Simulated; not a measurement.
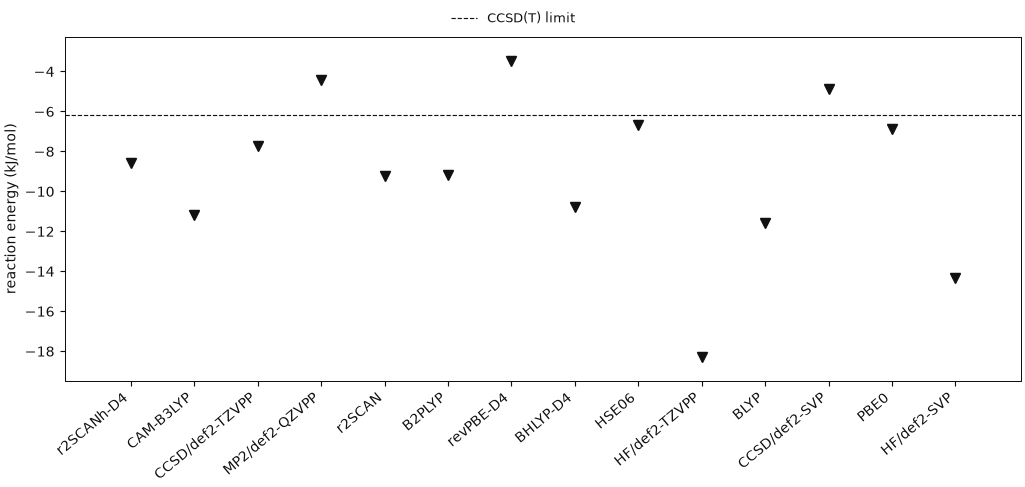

Electronic reaction energy of CH₆B₂O (BCBO) + HF (F) → CH₅B₂F (BCBF) + H₂O (O) (SMILES in brackets) at several levels (functionals in def2-TZVPP unless a basis is named), isolated molecules at PBE0-D4 triple-zeta geometries, minima by their frequencies, no zero-point or thermal terms. The line is frozen-core CCSD(T) at the basis limit (MP2 extrapolated from triple and quadruple zeta, plus CCSD(T) less MP2 in a smaller set). B2PLYP holds a correlation term that converges slowly with the basis, so part of the distance to the limit is basis error. No dispersion term is added to CAM-B3LYP, r2SCAN, B2PLYP, HSE06, BLYP and PBE0. The distance of CCSD/def2-TZVPP, MP2/def2-QZVPP, CCSD/def2-SVP and HF/def2-SVP to the limit includes basis error.

**What do zero-point energy and temperature add?**

Zero-point change −2.1 kJ/mol; at 298.15 K and 1 bar the CCSD(T) limit plus thermal terms gives an enthalpy of reaction of −7.4 and a free energy of −11.4 kJ/mol (harmonic PBE0-D4 modes, ideal gas).

**Give the values.**

| level | kJ/mol | less CCSD(T) limit |
| --- | --- | --- |
| r2SCANh-D4 | −8.6 | −2.4 |
| CAM-B3LYP | −11.2 | −5.0 |
| CCSD/def2-TZVPP | −7.8 | −1.6 |
| MP2/def2-QZVPP | −4.4 | 1.7 |
| r2SCAN | −9.3 | −3.1 |
| B2PLYP | −9.2 | −3.0 |
| revPBE-D4 | −3.5 | 2.7 |
| BHLYP-D4 | −10.8 | −4.6 |
| HSE06 | −6.7 | −0.5 |
| HF/def2-TZVPP | −18.3 | −12.1 |
| BLYP | −11.6 | −5.4 |
| CCSD/def2-SVP | −4.9 | 1.3 |
| PBE0 | −6.9 | −0.7 |
| HF/def2-SVP | −14.4 | −8.2 |
| CCSD(T) limit | −6.2 | 0.0 |

Note: one conformer of each flexible molecule.
